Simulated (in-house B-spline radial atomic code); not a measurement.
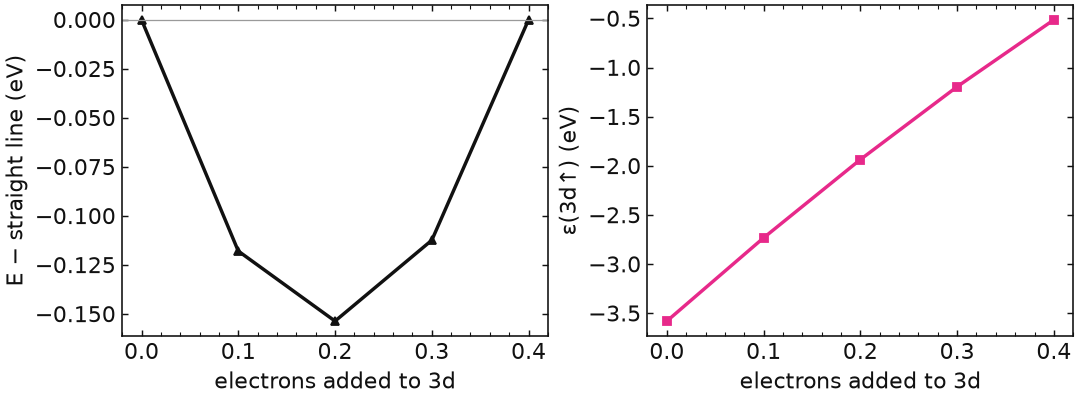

Theory: scalar-relativistic (spin-free one-electron X2C) PW91, spin-polarised, spherical fractional occupations, Fermi nucleus, basis-set limit (computed with an in-house B-spline radial code). The occupation of the 3d shell is varied from Sc ([Ar] 3d1 4s2 (high spin)) to Sc with charge -0.4 ([Ar] 3d1.4 4s2 (3d: 1.4 up, 0 down)), with spherical fractional occupations. The plot shows the total energy less the straight line between the end points, and the eigenvalue of 3d↑.

Is the energy convex or concave in the occupation, and by how much?

Answer. The curve is convex (below the straight line), with the largest deviation among the points computed, −0.15 eV, at 0.2. The eigenvalue, which is the slope of the energy (Janak's theorem), moves from −3.58 eV at 0 to −0.513 eV at 0.4. Convexity is the mark of the delocalisation error, which puts fractional charges too low; for p, d and f shells the spherical spreading of the fraction adds to it. One end point is itself fractional, so the deviation from the line between whole numbers would be larger.

Cost: 5 timed runs behind this needed 0.16 to 0.28 s of wall time each (median 0.18 s), on one thread (processor not recorded).
